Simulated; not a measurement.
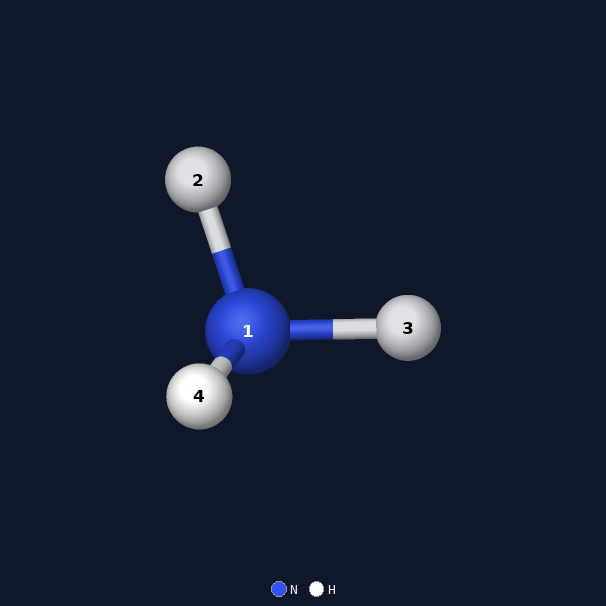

Numbered structure. The computed structure is the end point of a PBE0-D4/def2-TZVP optimisation.

What is the geometry at N1?

Answer. N1 has 3 neighbours (H2 at 1.01, H3 at 1.01, H4 at 1.01 Å); the arrangement is trigonal pyramidal.

The PBE0-D4/def2-TZVP relaxation behind this (4 atoms in its input) took 1.6 s on 8 threads (processor not recorded). The program was a development build.
